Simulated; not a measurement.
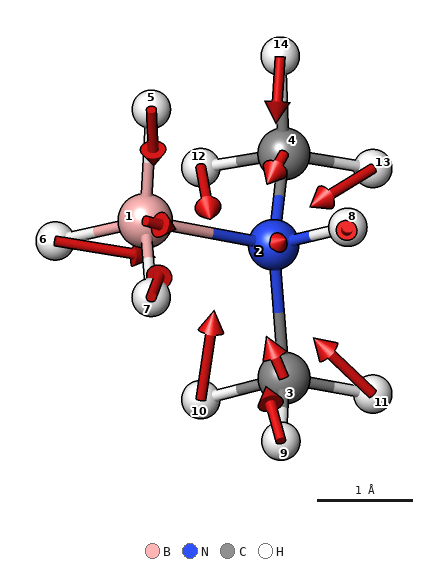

This is a relaxation of C$_{2}$H$_{10}$BN. The starting structure is drawn; red arrows show the displacements, magnified 30 times. The two geometries are superimposed by the best rigid fit.

Style: ball-and-stick. Shown from a free direction.

The start comes from PBE-D4/def2-SVP.

All numbers below come from RKS PBE0-D4/def2-TZVP. (force threshold 0.005 eV/Å; at most 150 steps)

Atoms of which element are displaced furthest, and by how much?

Answer. Hydrogen: up to 0.037 Å, against 0.017 Å for carbon.

What happened in the run?

Answer. H6 moves most after the best rigid fit: 0.037 Å. By element the largest moves are H 0.037 Å, C 0.017 Å, B 0.015 Å, N 0.009 Å. Near-neighbour distances that change, for instance: B1–H5 1.234 → 1.214 Å, B1–H6 1.234 → 1.216 Å, C3–H10 1.106 → 1.090 Å, C3–H9 1.105 → 1.088 Å. Over 5 geometry steps the energy falls by 1.22 kcal/mol. The largest force component goes from 0.51 to 0.00054 eV/Å.

Cost: a run of the PBE0-D4/def2-TZVP relaxation behind this (14 atoms in its input) took 19 s on 4 threads of Arm Neoverse V1. Command: `dft run in.yaml --threads 4 --pin off --events-out ev --progress --plain --max-ram 10444MiB`. The host was shared, and the program was a development build.
